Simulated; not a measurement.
## Electronic structure of CH5FOSeSi in real space

```yaml
atoms:
  - { symbol: F, position_ang: [-1.9584, 0.2619, 1.1317] }
  - { symbol: C, position_ang: [-0.6884, 0.7177, 1.1423] }
  - { symbol: O, position_ang: [0.1481, -0.3726, 0.9464] }
  - { symbol: Si, position_ang: [0.1789, -0.8874, -0.6937] }
  - { symbol: Se, position_ang: [1.3638, 0.4794, -2.0149] }
  - { symbol: H, position_ang: [-0.4829, 1.1749, 2.1405] }
  - { symbol: H, position_ang: [-0.4880, 1.5318, 0.4002] }
  - { symbol: H, position_ang: [0.6837, -2.2450, -0.7924] }
  - { symbol: H, position_ang: [-1.2814, -0.8909, -1.1307] }
  - { symbol: H, position_ang: [2.6077, 0.1792, -1.1264] }
```

Not at a stationary point (largest force 1.7 eV/Å).

Level of theory: SCF r2SCAN0, Gaussian basis.

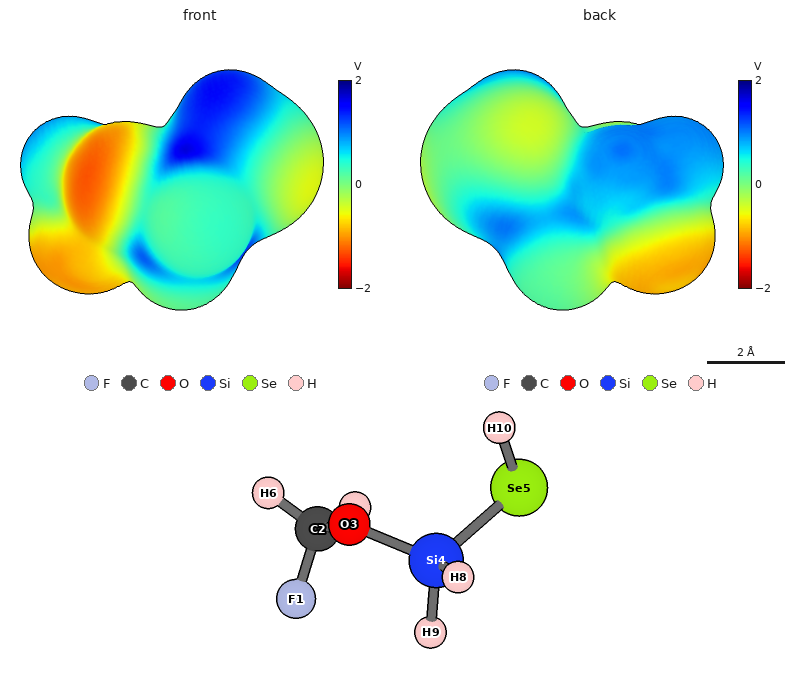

Figure 1. The electrostatic potential painted on the density surface at 0.002 e/bohr³, seen from the front and from behind; the colour scale runs from red (negative) to blue (positive). The bare structure is drawn below in the same view.

Q: Where is the surface potential most negative and most positive?

A: The most negative region (about −1.2 V) lies over O3, the most positive (about +1.5 V) over Si4 and H10. O3 is a likely acceptor of a hydrogen bond.

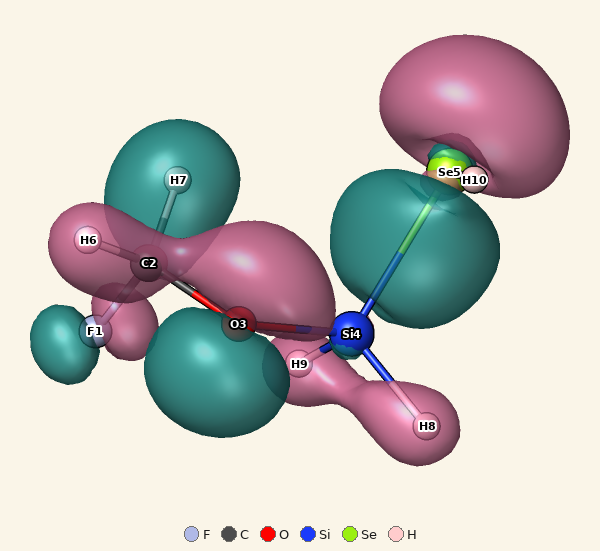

Figure 2. The HOMO−1 at ±0.1 Å⁻³ᐟ² (teal and pink are the two phases), seen at a tilt.

Q: What is the character of this orbital?

A: Its weight (Hirshfeld) is mainly on O3 (about 35 %), Se5 (about 30 %), Si4 (about 10 %) and C2 (about 10 %). Its energy is −8.97 eV.

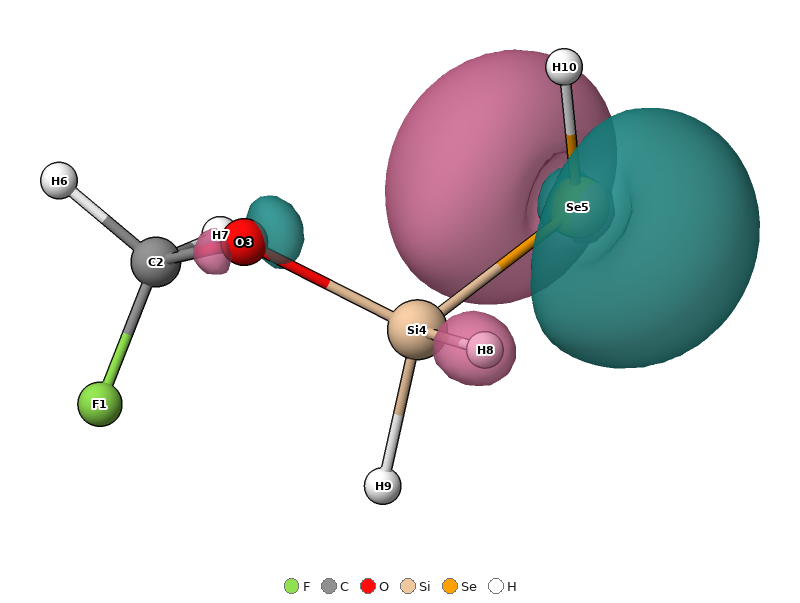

Figure 3. The HOMO at ±0.15 Å⁻³ᐟ² (teal and pink are the two phases), seen at a tilt.

Q: What is the character of this orbital?

A: By Hirshfeld shares it lies mainly on Se5 (about 85 %); largely a lone pair of Se5. Its energy is −7.66 eV.

The run behind this (10 atoms in its input) took 11 s on one thread of Arm Neoverse V2. The host was shared with other jobs. The program was a development build.
